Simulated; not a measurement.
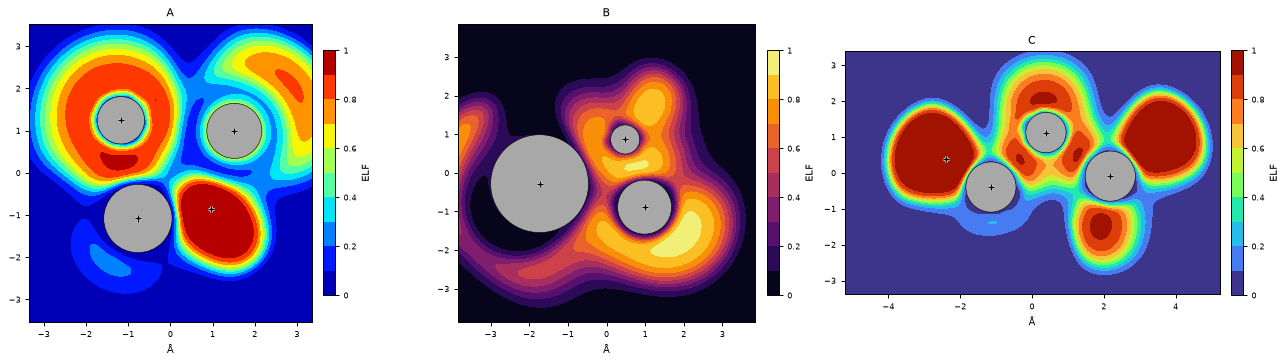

The electron localisation function of 3 systems, each on a plane through atoms (crosses mark nuclei in the plane; grey discs cover the cores).

Level of theory: isolated molecule in a Gaussian basis; Kohn-Sham density functional theory, functional PBE0.

System 1: AlH$_{5}$SSn, the plane of atoms Al1, S2 and Sn3. Geometry: r2SCAN-D4/def2-SVP; core potentials replace the inner electrons of Sn.

```xyz
8

Al    1.1734   -0.6641   -1.4521
S     2.4964    1.1171   -0.6421
Sn    1.0411    0.2973    1.4793
H     0.0590   -0.1156   -2.4367
H     2.1076   -1.9257   -1.6721
H     1.6390    2.0903   -1.0269
H     0.4371   -0.9412    0.1145
H    -0.2500    1.3758    0.8958
```

System 2: CH$_{2}$CaMgSi, the plane of atoms Ca2, C1 and Si4. Geometry: r2SCAN-D4/def2-SVP.

```yaml
atoms:
  - { symbol: C, position_ang: [-0.8509, -0.3903, -1.0359] }
  - { symbol: Ca, position_ang: [1.2665, 0.9161, -1.1844] }
  - { symbol: Mg, position_ang: [1.1559, -0.3777, 1.9113] }
  - { symbol: Si, position_ang: [-0.9282, 0.5905, 0.4978] }
  - { symbol: H, position_ang: [-1.1428, -1.4531, -1.0764] }
  - { symbol: H, position_ang: [-0.9284, 0.0607, -2.0485] }
```

System 3: H$_{6}$OSSi$_{2}$, the plane of atoms S2, Si3 and H7. Geometry: B3LYP/6-31G*.

```xyz
10

O     0.5433   -0.1512   -1.3244
S    -2.6515   -0.0429   -1.1760
Si   -0.7641    0.6897   -1.9171
Si   -2.3376    0.0737    0.9629
H     0.5642   -1.1027   -1.5034
H    -0.5204    2.0820   -1.4828
H    -0.9099    0.5866   -3.3915
H    -3.6851    0.0902    1.5826
H    -1.5816   -1.1000    1.4694
H    -1.5973    1.3146    1.3077
```

Match each panel to its system.

Answer. Panel A is system 1, AlH$_{5}$SSn: the plane holds Al, S, Sn and H. Al–S (2.36 Å): the ELF peaks at about 0.90 in the valence shell of S, 1.0 Å from its nucleus, and is about 0.90 at the midpoint. Panel B is system 2, CH$_{2}$CaMgSi: the plane holds C, Ca and Si. C–Si (1.82 Å): the ELF peaks at about 0.90 between the atoms, as expected for a shared electron pair. Panel C is system 3, H$_{6}$OSSi$_{2}$: the plane holds S, Si and H. Si–S (2.16 Å): the ELF peaks at about 0.90 between the atoms, as expected for localised, covalent bonding.

Time and hardware: 3 timed runs behind this (inputs of 6 to 10 atoms) needed 7.8 to 11 s of wall time each, on 1 to 2 threads of various Arm Neoverse and Intel Xeon processors. Launch command of the longest: `dft run input.yaml --threads 1 --pin off --max-ram 2610MiB --events-out events.jsonl --progress --plain --runs-dir runs`. The hosts were shared, and the program was a development build.
